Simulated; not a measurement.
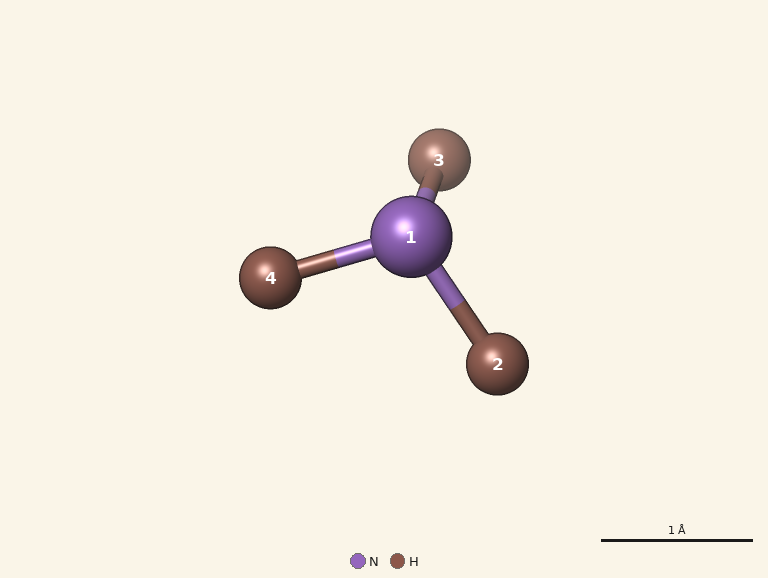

Figure made from data computed with an electronic-structure code.

Orthographic view. Distant atoms are faded towards the background colour. Geometry: a fixed input geometry, not necessarily a minimum.

Give the distance matrix in Å.

```
atom    N1    H2    H3    H4
  N1  0.00                  
  H2  1.03  0.00            
  H3  0.99  1.58  0.00      
  H4  0.98  1.61  1.57  0.00
```
